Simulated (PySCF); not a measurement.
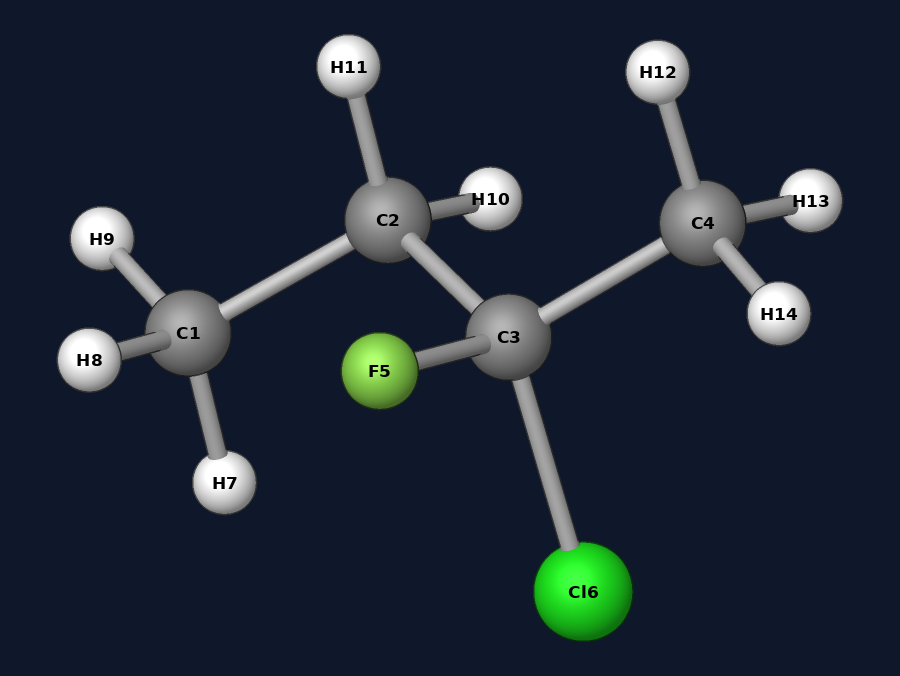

The questions are on isotropic NMR shieldings of the H atoms. Geometry: an end point of a reaction path computed with GFN2-xTB. Method: GIAO PBE0/pcSseg-1 NMR shielding, non-relativistic, gas phase (PySCF 2.14.0).

Which H atom is the most shielded (lowest chemical shift)?

Answer. H9 (30.75 ppm).

Which H atom is the least shielded (highest chemical shift)?

Answer. H14 (29.36 ppm).

How wide is the range of H shifts?

Answer. 1.39 ppm.

Give the isotropic NMR shieldings of the H atoms atom by atom.

```json
{"atom": "H7", "σ (ppm)": "30.06"}
{"atom": "H8", "σ (ppm)": "30.26"}
{"atom": "H9", "σ (ppm)": "30.75"}
{"atom": "H10", "σ (ppm)": "30.01"}
{"atom": "H11", "σ (ppm)": "29.77"}
{"atom": "H12", "σ (ppm)": "30.02"}
{"atom": "H13", "σ (ppm)": "30.07"}
{"atom": "H14", "σ (ppm)": "29.36"}
```

Cost: the PBE0/pcSseg-1 NMR shielding run behind this (14 atoms in its input) took 12 s of wall time on one thread of Arm Neoverse V2, with a peak memory of 0.71 GiB. The host was shared with other jobs, which can slow a run.
